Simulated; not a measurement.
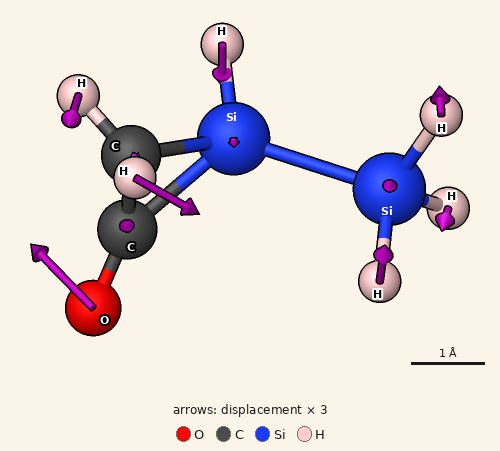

This is a relaxation of C2H6OSi2. The starting structure is drawn; purple arrows show the displacements, 3 times their true length. The two geometries are superimposed by the best rigid fit.

A ball-and-stick model, seen at a tilt.

The start comes from PBE-D4/def2-SVP.

All numbers below come from RKS PBE0-D4/def2-TZVP. Settings: force threshold 0.005 eV/Å; at most 150 steps.

Q: What happened in the run?

A: The energy falls by 6.83 kJ/mol in 23 accepted moves (24 points after the start). Largest force component: 0.97 eV/Å at the start, 0.0032 eV/Å at the end. The line search rejected the trial step at point 3 of the run, counted from 0. The largest move after the best rigid fit is that of the O atom, 0.49 Å. By element the largest moves are O 0.49 Å, H 0.37 Å, C 0.08 Å, Si 0.08 Å. Some distances before and after: C–Si 1.947 → 1.892 Å, C–Si 1.955 → 1.911 Å, H–Si 1.507 → 1.487 Å, C–H 1.108 → 1.091 Å. Among the angles between lasting bonds that change: Si–C–H 107.0° → 123.4°, Si–C–H 130.5° → 116.0°, C–Si–H 123.0° → 116.8°. Among other motions, torsion angles change about C–C by about 30°. The run took of the order of 6 core-minutes on a shared host.
